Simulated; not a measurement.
# A hypothetical structure for CdSi2GeRu

This structure for CdSi2GeRu is made up. Its elements were placed in a known structure type with a cell scaled to their sizes. What cell does the guess relax to, and how far off was it?

Calculated with an electronic-structure code; DFT, PBEsol, plane-wave PAW, files of the set soft_1, scalar-relativistic, no spin, cell and ions relaxed at zero pressure; PAW set soft_1, in the first sound run; inputs show where later runs differ.

## Step 1: The structure

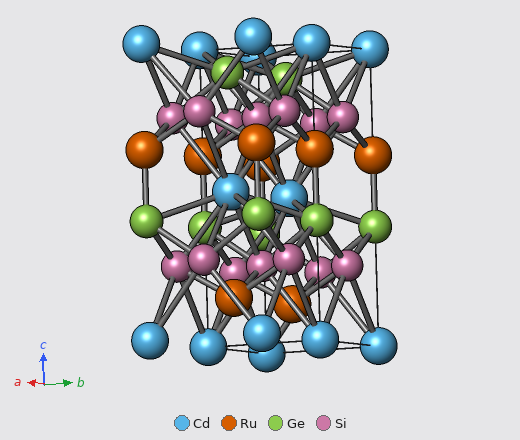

The starting structure, seen slightly off an axis (cadmium blue, ruthenium orange, germanium green, silicon pink). 2×1×1 cells are drawn. This picture shows the conventional cell, with its axes. Some periodic images of atoms are drawn too.

## Step 2: Relaxing cell and atoms

The guess takes its coordinates from another compound and its volume from a rule, so the cell and any free coordinates are relaxed together.

File input.yaml:

```yaml
crystal:
  lattice:
    - [-1.9845, 1.9845, 4.6785]
    - [1.9845, -1.9845, 4.6785]
    - [1.9845, 1.9845, -4.6785]
  atoms:
    - { symbol: Cd, position: [0.0009, 0.0009, 0.0] }
    - { symbol: Ru, position: [0.6436, 0.6436, 0.0] }
    - { symbol: Ge, position: [0.4031, 0.4031, 0.0] }
    - { symbol: Si, position: [0.7615, 0.2615, 0.5] }
    - { symbol: Si, position: [0.2615, 0.7615, 0.5] }
kpoints:
  mp_grid: { grid: [9, 9, 9] }
scf:
  occupations: { method: fermi_dirac, width: 0.05 }
hamiltonian:
  xc: pbesol
  pseudopotentials: { kind: paw, paw: { folder: soft_1 }, xc_functional: pbe }
relax:
  f_tol: 0.015
  max_steps: 70
  cell: {}
output:
  forces: true
  stress: true
```

Launch:

```sh
> dft run input.yaml --threads 4 --pin off --max-ram 8192MiB --backend cpu --events-out ev --progress --plain --runs-dir out
```

Numbers of over 12 decimals in the logs are rounded to 6 here.

What it wrote:

```text
Engine: dft, aarch64-unknown-linux-gnu
Pseudopotentials: kind: paw
Pseudopotential: Cd, paw, valence charge 20, recommended cutoff 420 eV (normal), soft_1/Cd.paw
Pseudopotential: Ru, paw, valence charge 16, recommended cutoff 420 eV (normal), soft_1/Ru.paw
Pseudopotential: Ge, paw, valence charge 14, recommended cutoff 420 eV (normal), soft_1/Ge.paw
Pseudopotential: Si, paw, valence charge 4, recommended cutoff 420 eV (normal), soft_1/Si.paw
Functional definition: PBEsol
  exchange = pbesol_x
  correlation = pbesol_c
Crystal: 5 atoms, lattice volume = 73.700 Å³
Basis set: ecut = 420 eV, 1443 PW (Γ), exchange–correlation on 80×80×80 points (8 copies of the dense FFT grid, shifted against one another)
Bands: 35, of which v1, the nominal top of the filled ones, is band 29 counted from 1 (28 counted from 0)
Symmetry: 8 space group operations
Space group: I4mm (ITA 107), of the structure as read, at distance tolerance 4.2e-5 Å
k-points: 75 of 729 (time reversal used)
Non-local potential: Cd, projectors of the file, l = 0: 3, l = 1: 2, l = 2: 2, l = 3: 1
Non-local potential: Ru, projectors of the file, l = 0: 3, l = 1: 2, l = 2: 2, l = 3: 1
Non-local potential: Ge, projectors of the file, l = 0: 2, l = 1: 2, l = 2: 3, l = 3: 1
Non-local potential: Si, projectors of the file, l = 0: 2, l = 1: 2, l = 2: 1
PAW form: soft (Blöchl's): semilocal exchange-correlation on the pseudo side does not see the compensation charge
PAW frozen core: Cd, regenerated for the run's functional, and the local potential with it (the file was generated under x = pbe(κ = 0.804, μ = 0.219515), c = pbe(β = 0.066725))
PAW frozen core: Ru, regenerated for the run's functional, and the local potential with it (the file was generated under x = pbe(κ = 0.804, μ = 0.219515), c = pbe(β = 0.066725))
PAW frozen core: Ge, regenerated for the run's functional, and the local potential with it (the file was generated under x = pbe(κ = 0.804, μ = 0.219515), c = pbe(β = 0.066725))
PAW frozen core: Si, regenerated for the run's functional, and the local potential with it (the file was generated under x = pbe(κ = 0.804, μ = 0.219515), c = pbe(β = 0.066725))
PAW one-centre angular grid: Cd, 590 points (default); XC on 64 Gauss nodes
PAW one-centre angular grid: Ru, 590 points (default); XC on 64 Gauss nodes
PAW one-centre angular grid: Ge, 590 points (default); XC on 64 Gauss nodes
PAW one-centre angular grid: Si, 110 points (default); XC on 64 Gauss nodes
Initial density: superposition of atomic densities (chi_scale 0.1, normalization cell, long waves kept (reshape's long-wave potential 0.00 eV rms))
Initial wavefunctions: pseudopotential atomic-orbital guess
Functional: x = pbesol(κ = 0.804, μ = 0.123457), c = pbesol(β = 0.046)
SCF iter   1: F=—  HF=-19497.460965 eV  |F-HF|=—  |Δ(HF+E_count)|=         —  Δρ=9.73e-2  dr2=9.85e0  ethr=3.10e-3  ⟨swp⟩=6.7  Hψ=11048  notcnv=0
preconditioner: auto → Kerker (q_TF=auto, 2.622 Å⁻¹)  [metal: Δε(μ)=0.017 eV  Ē_g=13.577 eV  σ=0.050 eV  W_gap=0.08  n_scr=30 (ndim 8)  ℏωp=28.0 eV  f_vac=0.000  D(μ)=2.48/eV (n_scr^D=14)]
SCF iter   2: F=—  HF=-19496.184811 eV  |F-HF|=—  |Δ(HF+E_count)|=    1.28e0  Δρ=4.55e-2  dr2=2.18e0  ethr=3.10e-3  ⟨swp⟩=2.1  Hψ=4696  notcnv=0  defer=54
SCF iter   3: F=—  HF=-19495.822452 eV  |F-HF|=—  |Δ(HF+E_count)|=   3.62e-1  Δρ=7.63e-3  dr2=7.08e-2  ethr=3.10e-3  ⟨swp⟩=2.1  Hψ=3546  notcnv=0  defer=54
SCF iter   4: F=—  HF=-19495.805057 eV  |F-HF|=—  |Δ(HF+E_count)|=   1.74e-2  Δρ=2.61e-3  dr2=1.01e-2  ethr=1.22e-4  ⟨swp⟩=3.1  Hψ=5618  notcnv=0  defer=47
SCF iter   5: F=—  HF=-19495.802021 eV  |F-HF|=—  |Δ(HF+E_count)|=   3.04e-3  Δρ=1.05e-3  dr2=9.98e-4  ethr=1.74e-5  ⟨swp⟩=2.0  Hψ=4578  notcnv=0  defer=47
SCF iter   6: F=—  HF=-19495.801676 eV  |F-HF|=—  |Δ(HF+E_count)|=   3.45e-4  Δρ=3.18e-4  dr2=7.46e-5  ethr=1.72e-6  ⟨swp⟩=2.0  Hψ=4620  notcnv=0  defer=47
SCF iter   7: F=—  HF=-19495.801593 eV  |F-HF|=—  |Δ(HF+E_count)|=   8.23e-5  Δρ=1.47e-4  dr2=1.24e-5  ethr=1.29e-7  ⟨swp⟩=2.1  Hψ=4182  notcnv=0  defer=47
SCF iter   8: F=—  HF=-19495.801589 eV  |F-HF|=—  |Δ(HF+E_count)|=   3.95e-6  Δρ=4.01e-5  dr2=1.26e-6  ethr=2.14e-8  ⟨swp⟩=2.0  Hψ=4316  notcnv=0  defer=47
SCF iter   9: F=-19495.801589 eV  HF=-19495.801589 eV  |F-HF|=5.87e-8  |Δ(HF+E_count)|=   2.07e-7  Δρ=9.85e-6  dr2=9.54e-8  ethr=1.72e-10  ⟨swp⟩=3.0  Hψ=10880  notcnv=0
SCF 1 converged in 9 iterations: F = -19495.801589 eV  dr2 = 9.54e-8
  greatest PAW one-centre occupation: 1.000 electrons in one spin orbital (limit 2), on the Cd atom at site 0 (counted from 0), in its partial waves of l = 0
relax step   1: F+E_penalty+E_count = -19495.80158913 eV  Δ(F+E_penalty+E_count) = +0.000e0 eV  max|allowed force component| = 1.250e0 eV/Å  Δτ_max = 0.0000 Å  P = +25.218 GPa  Ω = 73.700 Å³  (9 SCF iters, dr2 threshold 1.00e-7 eV, accepted)
Crystal: 5 atoms, lattice volume = 80.121 Å³
Basis set: ecut = 420 eV, 1605 PW (Γ), exchange–correlation on 80×80×80 points (8 copies of the dense FFT grid, shifted against one another)
Initial density: handed on by an earlier stage of this run
Initial wavefunctions: those handed on with the density
iter 1 solved again at ethr=2.01e-4 eV; its pass at ethr=3.10e-3 eV (dr2=1.17e-1 eV) is discarded
SCF iter   1: F=—  HF=-19496.735502 eV  |F-HF|=—  |Δ(HF+E_count)|=         —  Δρ=8.71e-3  dr2=1.19e-1  ethr=2.01e-4  ⟨swp⟩=1.1  Hψ=13019  notcnv=0
preconditioner: auto → Kerker (q_TF=auto, 2.585 Å⁻¹)  [metal: Δε(μ)=0.020 eV  Ē_g=13.326 eV  σ=0.050 eV  W_gap=0.10  n_scr=32 (ndim 8)  ℏωp=26.9 eV  f_vac=0.000  D(μ)=2.30/eV (n_scr^D=14)]
SCF iter   2: F=—  HF=-19496.720143 eV  |F-HF|=—  |Δ(HF+E_count)|=   1.54e-2  Δρ=4.85e-3  dr2=4.36e-2  ethr=2.01e-4  ⟨swp⟩=1.7  Hψ=2717  notcnv=0
SCF iter   3: F=—  HF=-19496.711506 eV  |F-HF|=—  |Δ(HF+E_count)|=   8.64e-3  Δρ=1.09e-3  dr2=2.71e-3  ethr=7.52e-5  ⟨swp⟩=2.1  Hψ=3724  notcnv=0
SCF iter   4: F=—  HF=-19496.710847 eV  |F-HF|=—  |Δ(HF+E_count)|=   6.60e-4  Δρ=5.15e-4  dr2=3.87e-4  ethr=4.67e-6  ⟨swp⟩=2.0  Hψ=4229  notcnv=0
SCF iter   5: F=—  HF=-19496.710640 eV  |F-HF|=—  |Δ(HF+E_count)|=   2.06e-4  Δρ=2.21e-4  dr2=4.40e-5  ethr=6.68e-7  ⟨swp⟩=2.0  Hψ=4199  notcnv=0
SCF iter   6: F=—  HF=-19496.710630 eV  |F-HF|=—  |Δ(HF+E_count)|=   1.09e-5  Δρ=8.05e-5  dr2=5.44e-6  ethr=7.59e-8  ⟨swp⟩=2.0  Hψ=4198  notcnv=0
SCF iter   7: F=-19496.710629 eV  HF=-19496.710629 eV  |F-HF|=1.87e-7  |Δ(HF+E_count)|=   5.44e-7  Δρ=2.23e-5  dr2=4.23e-7  ethr=8.62e-10  ⟨swp⟩=3.0  Hψ=10813  notcnv=0
SCF 2 converged in 7 iterations: F = -19496.710629 eV  dr2 = 4.23e-7
[...]
relax step   4: F+E_penalty+E_count = -19497.51816902 eV  Δ(F+E_penalty+E_count) = -3.415e-1 eV  max|allowed force component| = 3.157e-1 eV/Å  Δτ_max = 0.1304 Å  P = +0.064 GPa  Ω = 83.116 Å³  energy of the carried Pulay correction = -4.674e-3 eV  (7 SCF iters, dr2 threshold 5.00e-7 eV, accepted)
relax step   5: F+E_penalty+E_count = -19497.65107650 eV  Δ(F+E_penalty+E_count) = -1.329e-1 eV  max|allowed force component| = 1.989e-1 eV/Å  Δτ_max = 0.0171 Å  P = -2.373 GPa  Ω = 83.575 Å³  energy of the carried Pulay correction = -4.887e-3 eV  (7 SCF iters, dr2 threshold 5.00e-7 eV, accepted)
relax step   6: F+E_penalty+E_count = -19497.66681840 eV  Δ(F+E_penalty+E_count) = -1.574e-2 eV  max|allowed force component| = 2.002e-1 eV/Å  Δτ_max = 0.0493 Å  P = -0.423 GPa  Ω = 82.357 Å³  energy of the carried Pulay correction = -4.318e-3 eV  (7 SCF iters, dr2 threshold 5.00e-7 eV, accepted)
relax step   7: F+E_penalty+E_count = -19497.67417343 eV  Δ(F+E_penalty+E_count) = -7.355e-3 eV  max|allowed force component| = 1.563e-2 eV/Å  Δτ_max = 0.0355 Å  P = -0.125 GPa  Ω = 82.011 Å³  energy of the carried Pulay correction = -4.154e-3 eV  (6 SCF iters, dr2 threshold 5.00e-7 eV, accepted)
relax step   8: F+E_penalty+E_count = -19497.67429307 eV  Δ(F+E_penalty+E_count) = -1.196e-4 eV  max|allowed force component| = 2.649e-3 eV/Å  Δτ_max = 0.0031 Å  P = -0.017 GPa  Ω = 81.924 Å³  energy of the carried Pulay correction = -4.113e-3 eV  (6 SCF iters, dr2 threshold 4.37e-8 eV, accepted)
relax step   9: F+E_penalty+E_count = -19497.72324647 eV  Δ(F+E_penalty+E_count) = -4.895e-2 eV  max|allowed force component| = 2.849e-2 eV/Å  Δτ_max = 0.0000 Å  P = +0.724 GPa  Ω = 81.924 Å³  stress off target by 2.01e0 GPa  SCF on the basis re-selected at this cell (its energy is not comparable with the rows above)  (9 SCF iters)
relax step  10: F+E_penalty+E_count = -19497.72792658 eV  Δ(F+E_penalty+E_count) = -4.680e-3 eV  max|allowed force component| = 1.788e-2 eV/Å  Δτ_max = 0.0031 Å  P = +0.064 GPa  Ω = 82.237 Å³  energy of the carried Pulay correction = -1.493e-4 eV  (6 SCF iters, dr2 threshold 5.00e-7 eV, accepted)
relax step  11: F+E_penalty+E_count = -19497.72796573 eV  Δ(F+E_penalty+E_count) = -3.916e-5 eV  max|allowed force component| = 5.600e-3 eV/Å  Δτ_max = 0.0021 Å  P = -0.004 GPa  Ω = 82.299 Å³  energy of the carried Pulay correction = -1.760e-4 eV  (6 SCF iters, dr2 threshold 7.80e-8 eV, accepted)
iter 1 solved again at ethr=4.75e-7 eV; its pass at ethr=3.10e-3 eV (dr2=2.76e-4 eV) is discarded
SCF iter   1: F=—  HF=-19497.728195 eV  |F-HF|=—  |Δ(HF+E_count)|=         —  Δρ=2.92e-5  dr2=3.35e-8  ethr=4.75e-7  ⟨swp⟩=3.0  Hψ=17404  notcnv=0
eigensolver tolerance schedule: the retry pair's looser diagonalisation over-reported the residual by 8236.82 of it (diagonalisation noise at an unbounded share of the residual, at the tolerance the schedule requests for it); recorded, not acted on — ethr = c·dr2/N_el stays at c = 1.0e-1
preconditioner: auto → Kerker (q_TF=auto, 2.574 Å⁻¹)  [metal: Δε(μ)=0.050 eV  Ē_g=13.236 eV  σ=0.050 eV  W_gap=0.24  n_scr=24 (ndim 8)  ℏωp=26.5 eV  f_vac=0.000  D(μ)=1.46/eV (n_scr^D=10)]
SCF iter   2: F=—  HF=-19497.728154 eV  |F-HF|=—  |Δ(HF+E_count)|=   4.10e-5  Δρ=1.49e-5  dr2=9.87e-9  ethr=5.77e-11  ⟨swp⟩=2.6  Hψ=4909  notcnv=0
SCF iter   3: F=—  HF=-19497.728154 eV  |F-HF|=—  |Δ(HF+E_count)|=   1.38e-7  Δρ=1.24e-6  dr2=3.94e-10  ethr=1.70e-11  ⟨swp⟩=2.1  Hψ=4199  notcnv=0
SCF iter   4: F=—  HF=-19497.728154 eV  |F-HF|=—  |Δ(HF+E_count)|=  5.97e-10  Δρ=3.34e-7  dr2=1.29e-10  ethr=1.00e-12  ⟨swp⟩=2.0  Hψ=3287  notcnv=0
iter 5 did not close the SCF: its close was put off for the readings that it lacked (scf_convergence_deferred on its scf_iter line)
SCF iter   5: F=-19497.728154 eV  HF=-19497.728154 eV  |F-HF|=1.46e-11  |Δ(HF+E_count)|=  7.28e-12  Δρ=1.17e-7  dr2=3.18e-11  ethr=1.00e-12  ⟨swp⟩=1.0  Hψ=2625  notcnv=0
iter 6 did not close the SCF: its close was put off for the readings that it lacked (scf_convergence_deferred on its scf_iter line)
SCF iter   6: F=-19497.728154 eV  HF=-19497.728154 eV  |F-HF|=7.28e-12  |Δ(HF+E_count)|=    0.00e0  Δρ=4.95e-8  dr2=4.14e-12  ethr=1.00e-12  ⟨swp⟩=1.0  Hψ=2625  notcnv=0
iter 7 did not close the SCF: its close was put off for the readings that it lacked (scf_convergence_deferred on its scf_iter line)
SCF iter   7: F=-19497.728154 eV  HF=-19497.728154 eV  |F-HF|=0.00e0  |Δ(HF+E_count)|=    0.00e0  Δρ=1.90e-8  dr2=4.11e-13  ethr=1.00e-12  ⟨swp⟩=1.0  Hψ=2625  notcnv=0
iter 8 did not close the SCF: its close was put off for the readings that it lacked (scf_convergence_deferred on its scf_iter line)
SCF iter   8: F=-19497.728154 eV  HF=-19497.728154 eV  |F-HF|=3.64e-12  |Δ(HF+E_count)|=    0.00e0  Δρ=4.80e-9  dr2=3.83e-14  ethr=1.00e-12  ⟨swp⟩=1.0  Hψ=2625  notcnv=0
SCF iter   9: F=-19497.728154 eV  HF=-19497.728154 eV  |F-HF|=7.28e-12  |Δ(HF+E_count)|=    0.00e0  Δρ=1.47e-9  dr2=2.63e-15  ethr=1.00e-12  ⟨swp⟩=1.2  Hψ=5565  notcnv=0
SCF 12 converged in 9 iterations: F = -19497.728154 eV  dr2 = 2.63e-15
relax step  12: F+E_penalty+E_count = -19497.72815399 eV  Δ(F+E_penalty+E_count) = -1.883e-4 eV  max|allowed force component| = 5.651e-3 eV/Å  Δτ_max = 0.0000 Å  P = -0.005 GPa  Ω = 82.299 Å³  stress off target by 7.28e-3 GPa  SCF on the basis re-selected at this cell (its energy is not comparable with the rows above)  (9 SCF iters)
basis re-selected at this cell: Δ(F+E_penalty+E_count) = -1.883e-4 eV, ΔP = -0.002 GPa vs the last step (what re-selecting the basis moved, of the pressure what is left beyond the Pulay correction that the steps carried, after the strain that the cell walked since its last selection, with what the two solves' SCF thresholds leave and, on support functions, any second-order correction that the steps lacked; it is no m [...]
SCF converged after 9 iterations
Free energy (F): -19497.728154 eV
Harris-Foulkes:  -19497.728154 eV  (|F-HF|=7.28e-12)
Internal energy: -19497.715431 eV  (E = F + TS)
E sigma→0 (E₀):  -19497.721792 eV
Entropy (-TS):   -0.012723 eV (-2.545 meV/atom)
Fermi energy:    13.742682 eV
--- Per-component energies (eV) ---
  E_band       = -625.235039
  E_kinetic    = 1083.679110
  E_local      = -7692.676768  (includes V_loc(G=0)·N_el)
  E_nonlocal   = 803.215932
  E_hartree    = 3447.769522
  E_xc         = -511.652415
  E_vxc        = -576.451036  (∫ρ·V_xc dr)
  E_paw        = -10437.632948  (= ΣΔE_a)
  E_vpaw       = -1138.542388  (= ΣTr[D̂ρ^β])
  E_aug_tail   = 0.001065  (compensation charges beyond the density's cutoff)
  E_ewald      = -6191.995246
  E_core_change = 1.576317  (= ΣΔE_core)
  E_smearing   = -0.012723  (= −TS)
  E_closure    = 0.000000  (closes the sum)
  Σ components = -19497.728154   (vs F -19497.728154, Δ=0.00e0)
--- Forces (eV/Å), atoms counted from 1 ---
  atom   1  Cd    -0.00000000     0.00000000     0.00048956
  atom   2  Ru    -0.00000000     0.00000000    -0.00565145
  atom   3  Ge    -0.00000000     0.00000000     0.00329073
  atom   4  Si    -0.00000000     0.00000000     0.00093560
  atom   5  Si    -0.00000000    -0.00000000     0.00093560
  max |Σ_I F_I| component: 4.60e-8 eV/Å
--- Stress (GPa, compression-positive) ---
       -0.007278      -0.000000      -0.000000
       -0.000000      -0.007278       0.000000
       -0.000000      -0.000000      -0.001904
  P = ⅓ Tr σ = -0.0055 GPa (-0.055 kbar)
--- Relaxed structure (10 steps of the walk, 10 accepted, 2 SCFs on fresh bases) ---
  F+E_penalty+E_count = -19497.72815399 eV   max|allowed force component| = 5.651e-3 eV/Å   (the final SCF, on the basis selected at the relaxed cell)
  cell:  # Å, volume = 82.2994 Å³
    - [-1.902078, 1.902078, 5.686958]
    - [1.902078, -1.902078, 5.686958]
    - [1.902078, 1.902078, -5.686958]
  atoms:
    - { symbol: Cd, position: [0.040601, 0.040601, 0] }
    - { symbol: Ru, position: [0.625358, 0.625358, 0] }
    - { symbol: Ge, position: [0.401656, 0.401656, 0] }
    - { symbol: Si, position: [0.751492, 0.251492, 0.5] }
    - { symbol: Si, position: [0.251492, 0.751492, 0.5] }
```

Run time: 66 s. Hardware: 4 threads of Arm Neoverse V1, shared host; peak memory 0.53 GiB.

Relaxation path:

```
step  energy less that of the first step (eV)  largest force component (eV/Å)  pressure (GPa)  volume (Å³)
   1                                   0.0000                          1.2498           25.22        73.70
   2                                  -0.9090                          0.8587            8.48        80.12
   3                                  -1.3750                          0.6537            2.06        82.86
   4                                  -1.7166                          0.3157            0.06        83.12
   5                                  -1.8495                          0.1989           -2.37        83.57
   6                                  -1.8652                          0.2002           -0.42        82.36
   7                                  -1.8726                          0.0156           -0.12        82.01
   8                                  -1.8727                          0.0026           -0.02        81.92
  9*                                  -1.9217                          0.0285            0.72        81.92
  10                                  -1.9263                          0.0179            0.06        82.24
  11                                  -1.9264                          0.0056            0.00        82.30
 12*                                  -1.9266                          0.0057           -0.01        82.30
```

Relaxation steps marked * repeat the geometry before them on a plane-wave basis chosen anew for their cell, so energy and pressure can jump there.

Forces are held to the 8 operations that the run works with; a distortion that breaks them can't arise in this run.

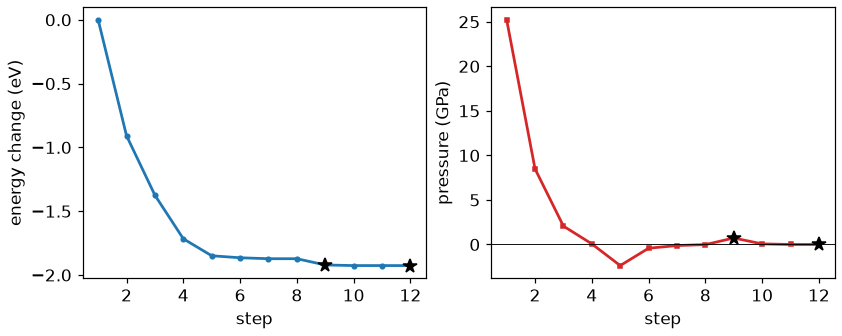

Energy and pressure along the relaxation. Stars mark steps on a basis chosen anew.

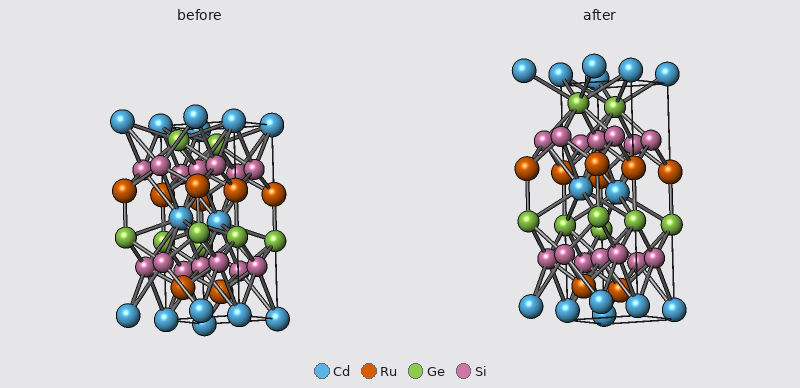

The structure before and after the relaxation, drawn at the same scale.

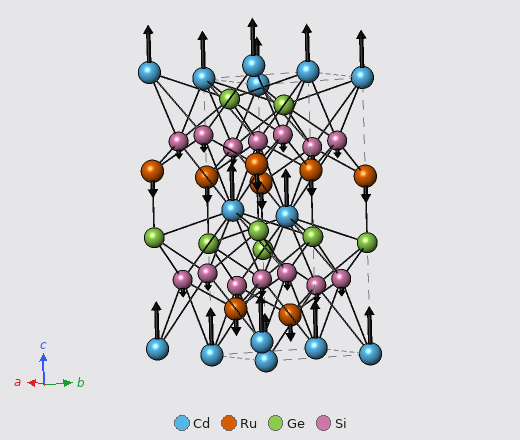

Displacements in the relaxation, exaggerated, measured against the changing cell; the longest in the cell stands for 0.45 Å. 2×1×1 conventional cells are drawn. Some periodic images of atoms are drawn too.

```
     cell as run  before   after   change
           a (Å)   5.456   6.291  +15.3 %
           b (Å)   5.456   6.291  +15.3 %
           c (Å)   5.456   6.291  +15.3 %
           α (°)  137.34  144.80   +5.4 %
           β (°)  137.34  144.80   +5.4 %
           γ (°)   61.92   50.63  -18.2 %
volume (Å³/atom)   14.74   16.46  +11.7 %
```

The atoms that moved most (Å, as changes of fractional coordinates times the final cell):

```
atom     dx     dy      dz  length
 Cd1  0.000  0.000   0.452   0.452
 Ru2  0.000  0.000  -0.207   0.207
 Si4  0.000  0.000  -0.114   0.114
 Si5  0.000  0.000  -0.114   0.114
 Ge3  0.000  0.000  -0.016   0.016
```

The relaxed structure:

```xyz
5
Lattice="-1.9021 1.9021 5.6870 1.9021 -1.9021 5.6870 1.9021 1.9021 -5.6870" Properties=species:S:1:pos:R:3 pbc="T T T"
Cd    0.0000    0.0000    0.4618
Ru    0.0000    0.0000    7.1128
Ge    0.0000    0.0000    4.5684
Si    0.0000    1.9021    2.8605
Si    1.9021    0.0000    2.8605
```

Numbers from this step:

```yaml
free_energy: -19497.7282 eV
energy_at_zero_smearing: -19497.7218 eV
smearing_term_ts: 0.01272 eV
fermi_energy: 13.74 eV
electrons: 58
symmetry_operations: 8
pressure: -0.005487 GPa
```

The shortest distance of each pair, which need not be the same contact before and after:

```
 pair  guess (Å)  relaxed (Å)
Ru–Si      2.271        2.382
Ge–Ru      2.250        2.544
Ge–Si      2.386        2.556
Si–Si      2.807        2.690
Cd–Ru      3.108        2.857
```

The relaxation ends with a largest force component of 0.0057 eV/Å and a pressure of -0.01 GPa.

[end of part 1 of 2]

[Logs are printed without paths, hosts, clocks, repeated set-up lines and the standing remarks that a program may print on its own settings, such as how far it seeks lower states.]

[Hosts, paths, dates, database ids (printed as entryN), source tags and the programs' standing remarks are cut or masked in the printed files.]
